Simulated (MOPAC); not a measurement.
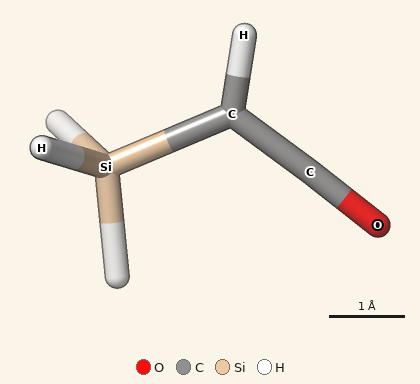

**Figure 1.** The structure as given in the input (stick view, seen at a tilt).

C2H4OSi: energy and gradient calculation

C2H4OSi, SMILES O=C=C[SiH3], computed with PM7, closed shell, dispersion built in (MOPAC 23.2.5).

The geometry comes from this level: PBE0-D4/def2-TZVP.

Input file (job.mop):
```
PM7 1SCF DISP GRADIENTS BONDS AUX(PRECISION=9) THREADS=1
C2H4OSi, PM7

O 1.434400 1 -1.284900 1 1.947200 1
C 1.186900 1 -0.644700 1 1.017800 1
C 0.866900 1 0.072100 1 -0.027300 1
Si -0.904900 1 0.278600 1 -0.507900 1
H 1.678700 1 0.527300 1 -0.583100 1
H -1.291100 1 1.713700 1 -0.489300 1
H -1.142900 1 -0.245400 1 -1.878100 1
H -1.735900 1 -0.474000 1 0.465000 1
```

Machine: 1 thread of Arm Neoverse N1, 54 GiB of memory available, shared host.

Command:
```bash
mopac job.mop
```

What the program printed:
```
MOPAC v23.2.5
PM7 CALCULATION RESULTS

 *  PM7        - The PM7 Hamiltonian to be used
 *  1SCF       - DO 1 SCF AND THEN STOP
 *  THREADS=1  - MULTI-THREADING NOT USED
 *  AUX        - OUTPUT AUXILIARY INFORMATION
 *  GRADIENTS  - ALL GRADIENTS TO BE PRINTED
 *  DISP       - PRINT DISPERSION AND HYDROGEN BOND ENERGIES
 *  BONDS      - FINAL BOND-ORDER MATRIX TO BE PRINTED
PM7 1SCF DISP GRADIENTS BONDS AUX(PRECISION=9) THREADS=1
 C2H4OSi, PM7

   ATOM   CHEMICAL          X               Y               Z
  NUMBER   SYMBOL      (ANGSTROMS)     (ANGSTROMS)     (ANGSTROMS)

     1       O          1.43440000  *  -1.28490000  *   1.94720000  *
     2       C          1.18690000  *  -0.64470000  *   1.01780000  *
     3       C          0.86690000  *   0.07210000  *  -0.02730000  *
     4      Si         -0.90490000  *   0.27860000  *  -0.50790000  *
     5       H          1.67870000  *   0.52730000  *  -0.58310000  *
     6       H         -1.29110000  *   1.71370000  *  -0.48930000  *
     7       H         -1.14290000  *  -0.24540000  *  -1.87810000  *
     8       H         -1.73590000  *  -0.47400000  *   0.46500000  *

          CARTESIAN COORDINATES

    NO.       ATOM           X           Y           Z

     1         O          1.4344     -1.2849      1.9472
     2         C          1.1869     -0.6447      1.0178
     3         C          0.8669      0.0721     -0.0273
     4        Si         -0.9049      0.2786     -0.5079
     5         H          1.6787      0.5273     -0.5831
     6         H         -1.2911      1.7137     -0.4893
     7         H         -1.1429     -0.2454     -1.8781
     8         H         -1.7359     -0.4740      0.4650

           Empirical Formula: C2 H4 O Si  =     8 atoms

      MOLECULAR POINT GROUP   :   Cs

      RHF CALCULATION, NO. OF DOUBLY OCCUPIED LEVELS = 11

 -------------------------------------------------------------------------------
 PM7 1SCF DISP GRADIENTS BONDS AUX(PRECISION=9) THREADS=1
 C2H4OSi, PM7

     1SCF WAS SPECIFIED, SO BFGS WAS NOT USED
     SCF FIELD WAS ACHIEVED

                              PM7 CALCULATION

          FINAL HEAT OF FORMATION =        -22.11260 KCAL/MOL =     -92.51913 KJ/MOL

          TOTAL ENERGY            =     -16043.88824 KCAL/MOL = ELECTRONIC ENERGY + CORE-CORE REPULSION
          ENERGY OF ATOMS         =      16020.67998 KCAL/MOL
                              SUM =        -23.20826 KCAL/MOL
          DISPERSION ENERGY       =         -0.19436 KCAL/MOL
                              SUM =        -23.40262 KCAL/MOL = FINAL HEAT OF FORMATION

     *    WARNING - An energy term is incorrect or missing!

     *    FINAL HEAT OF FORMATION     =    -22.11260 KCAL/MOL
     *    SUM OF CONTRIBUTIONS TO HoF =    -23.40262 KCAL/MOL
     *                     DIFFERENCE =      1.29002 KCAL/MOL

          TOTAL ENERGY            =       -695.72884 EV
          ELECTRONIC ENERGY       =      -1870.29585 EV
          CORE-CORE REPULSION     =       1174.56701 EV
          COSMO AREA              =        115.81 SQUARE ANGSTROMS
          COSMO VOLUME            =        103.35 CUBIC ANGSTROMS

          GRADIENT NORM           =        179.74877          =       63.55079 PER ATOM
          IONIZATION POTENTIAL    =          9.830005 EV
          HOMO LUMO ENERGIES (EV) =         -9.830  0.090
          NO. OF FILLED LEVELS    =         11
          MOLECULAR WEIGHT        =         72.1385         POINT GROUP:  Cs

          MOLECULAR DIMENSIONS (Angstroms)

            Atom       Atom       Distance
            H     6    O     1     4.72826
            H     8    H     5     3.62374
            H     7    H     6     2.32294

          SCF CALCULATIONS        =          1

          WALL-CLOCK TIME         =      0.012 SECONDS
          COMPUTATION TIME        =      0.014 SECONDS

          LARGEST ATOMIC GRADIENTS

          Atom     Label                     Cartesian Gradients           Cartesian Coordinates       |Gradient|
                                           X          Y          Z        X          Y          Z

             3       C                  46.206    -69.238    102.714    0.86690    0.07210   -0.02730    132.209
             2       C                 -18.490     65.596    -94.463    1.18690   -0.64470    1.01780    116.481
             1       O                  -5.567      9.607    -14.280    1.43440   -1.28490    1.94720     18.089
             5       H                   2.724     -8.285     11.977    1.67870    0.52730   -0.58310     14.816
             4      Si                 -14.207      0.792     -2.718   -0.90490    0.27860   -0.50790     14.486
             6       H                  -3.211     12.747     -0.141   -1.29110    1.71370   -0.48930     13.146
             7       H                  -1.926     -4.334    -12.221   -1.14290   -0.24540   -1.87810     13.109
             8       H                  -5.530     -6.884      9.132   -1.73590   -0.47400    0.46500     12.703

       FINAL  POINT  AND  DERIVATIVES

   PARAMETER     ATOM    TYPE            VALUE        GRADIENT
      1          1  O    CARTESIAN X     1.434400     -5.566942  KCAL/ANGSTROM
      2          1  O    CARTESIAN Y    -1.284900      9.607333  KCAL/ANGSTROM
      3          1  O    CARTESIAN Z     1.947200    -14.280166  KCAL/ANGSTROM
      4          2  C    CARTESIAN X     1.186900    -18.490203  KCAL/ANGSTROM
      5          2  C    CARTESIAN Y    -0.644700     65.596031  KCAL/ANGSTROM
      6          2  C    CARTESIAN Z     1.017800    -94.462615  KCAL/ANGSTROM
      7          3  C    CARTESIAN X     0.866900     46.206327  KCAL/ANGSTROM
      8          3  C    CARTESIAN Y     0.072100    -69.238192  KCAL/ANGSTROM
      9          3  C    CARTESIAN Z    -0.027300    102.714058  KCAL/ANGSTROM
     10          4 Si    CARTESIAN X    -0.904900    -14.206571  KCAL/ANGSTROM
     11          4 Si    CARTESIAN Y     0.278600      0.791714  KCAL/ANGSTROM
     12          4 Si    CARTESIAN Z    -0.507900     -2.718459  KCAL/ANGSTROM
     13          5  H    CARTESIAN X     1.678700      2.724061  KCAL/ANGSTROM
     14          5  H    CARTESIAN Y     0.527300     -8.285490  KCAL/ANGSTROM
     15          5  H    CARTESIAN Z    -0.583100     11.976859  KCAL/ANGSTROM
     16          6  H    CARTESIAN X    -1.291100     -3.211028  KCAL/ANGSTROM
     17          6  H    CARTESIAN Y     1.713700     12.746675  KCAL/ANGSTROM
     18          6  H    CARTESIAN Z    -0.489300     -0.140657  KCAL/ANGSTROM
     19          7  H    CARTESIAN X    -1.142900     -1.925845  KCAL/ANGSTROM
     20          7  H    CARTESIAN Y    -0.245400     -4.333639  KCAL/ANGSTROM
     21          7  H    CARTESIAN Z    -1.878100    -12.220710  KCAL/ANGSTROM
     22          8  H    CARTESIAN X    -1.735900     -5.529800  KCAL/ANGSTROM
     23          8  H    CARTESIAN Y    -0.474000     -6.884433  KCAL/ANGSTROM
     24          8  H    CARTESIAN Z     0.465000      9.131688  KCAL/ANGSTROM

   ATOM   CHEMICAL          X               Y               Z
  NUMBER   SYMBOL      (ANGSTROMS)     (ANGSTROMS)     (ANGSTROMS)

     1       O          1.43440000  *  -1.28490000  *   1.94720000  *
     2       C          1.18690000  *  -0.64470000  *   1.01780000  *
     3       C          0.86690000  *   0.07210000  *  -0.02730000  *
     4      Si         -0.90490000  *   0.27860000  *  -0.50790000  *
     5       H          1.67870000  *   0.52730000  *  -0.58310000  *
     6       H         -1.29110000  *   1.71370000  *  -0.48930000  *
     7       H         -1.14290000  *  -0.24540000  *  -1.87810000  *
     8       H         -1.73590000  *  -0.47400000  *   0.46500000  *

                             CARTESIAN COORDINATES

   1    O        1.434400000    -1.284900000     1.947200000
   2    C        1.186900000    -0.644700000     1.017800000
   3    C        0.866900000     0.072100000    -0.027300000
   4   Si       -0.904900000     0.278600000    -0.507900000
   5    H        1.678700000     0.527300000    -0.583100000
   6    H       -1.291100000     1.713700000    -0.489300000
   7    H       -1.142900000    -0.245400000    -1.878100000
   8    H       -1.735900000    -0.474000000     0.465000000

           Empirical Formula: C2 H4 O Si  =     8 atoms

      MOLECULAR POINT GROUP   :   Cs

                  EIGENVALUES
 -33.28881 -27.42719 -19.40548 -17.73338 -16.21482 -15.88401 -14.88331 -12.69081
 -12.63687 -12.35588  -9.83001   0.08973   0.87496   1.87533   2.34277   2.48370
   3.03533   5.20208   6.26608   7.81532  21.13775  21.21519  21.96706  21.98975
  22.50870

              NET ATOMIC CHARGES AND DIPOLE CONTRIBUTIONS

  ATOM NO.   TYPE          CHARGE      No. of ELECS.   s-Pop       p-Pop       d-Pop
    1          O          -0.296899        6.2969     1.86391     4.43299
    2          C           0.543918        3.4561     1.13353     2.32255
    3          C          -0.682501        4.6825     1.06577     3.61673
    4         Si           0.103675        3.8963     0.90855     2.85178     0.13599
    5          H           0.222244        0.7778     0.77776
    6          H           0.038166        0.9618     0.96183
    7          H           0.038146        0.9619     0.96185
    8          H           0.033251        0.9667     0.96675
 DIPOLE           X         Y         Z       TOTAL
 POINT-CHG.    -1.169     0.807    -1.263     1.901
 HYBRID         1.112    -0.399     0.681     1.364
 SUM           -0.056     0.408    -0.583     0.714

          ATOMIC ORBITAL ELECTRON POPULATIONS

     Atom    s        px        py        pz      x^2-y^2     xz        z^2       yz        xy
    1  O   1.86391   1.47679   1.55643   1.39977
    2  C   1.13353   0.63978   0.83471   0.84807
    3  C   1.06577   1.17979   1.29022   1.14673
    4 Si   0.90855   0.78028   1.04316   1.02834   0.03508   0.02957   0.02899   0.01562   0.02673
    5  H   0.77776
    6  H   0.96183
    7  H   0.96185
    8  H   0.96675

          BONDING CONTRIBUTION OF EACH M.O.

  1.2458  1.8626  1.4734  1.8652  1.6158  1.2182  1.6577  1.8857  1.8760  1.8615
  1.1864 -1.6870 -2.2043 -1.7423 -1.8852 -1.9188 -2.0648 -1.8594 -1.8530 -1.9040
 -0.0392 -0.0401 -0.1836 -0.1682 -0.1984

            (VALENCIES)   BOND ORDERS

     1  O     (2.276)     2  C 2.021     3  C 0.210     4 Si 0.025     5  H 0.018

     2  C     (3.780)     1  O 2.021     3  C 1.673     4 Si 0.056     5  H 0.021

     3  C     (3.733)     2  C 1.673     4 Si 0.949     5  H 0.893     1  O 0.210

     4 Si     (4.014)     8  H 0.993     6  H 0.987     7  H 0.987     3  C 0.949     2  C 0.056     1  O 0.025
                          5  H 0.016

     5  H     (0.951)     3  C 0.893     2  C 0.021     1  O 0.018     4 Si 0.016

     6  H     (0.999)     4 Si 0.987

     7  H     (0.999)     4 Si 0.987

     8  H     (0.999)     4 Si 0.993

 *                    *
 * JOB ENDED NORMALLY *
 *                    *

 TOTAL JOB TIME:             0.02 SECONDS

 == MOPAC DONE ==
```

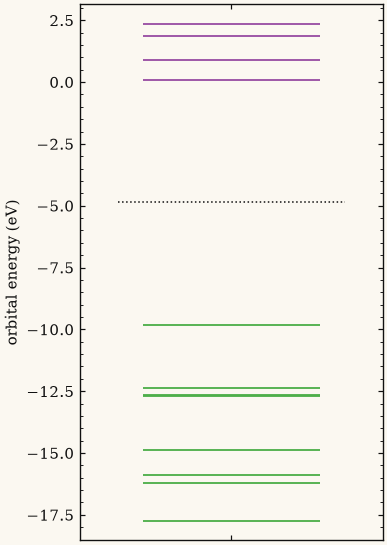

**Figure 2.** Orbital energies near the frontier; the dotted line parts filled from empty levels, and levels within 0.02 eV of each other stand side by side. Highest filled −9.83 eV, lowest empty 0.09 eV, 9.92 eV apart.

Key numbers:

```csv
quantity,value
outcome,converged
total energy,−25.567563 hartree
dispersion energy,−0.000310 hartree
heat of formation,−22.11 kcal/mol
basis functions,25
largest force,5.733 eV/Å
HOMO,−9.83 eV
LUMO,0.09 eV
dipole moment,0.71 D
peak memory,0.07 GiB
```

Remarks:

MOPAC's energies along a path are heats of formation.
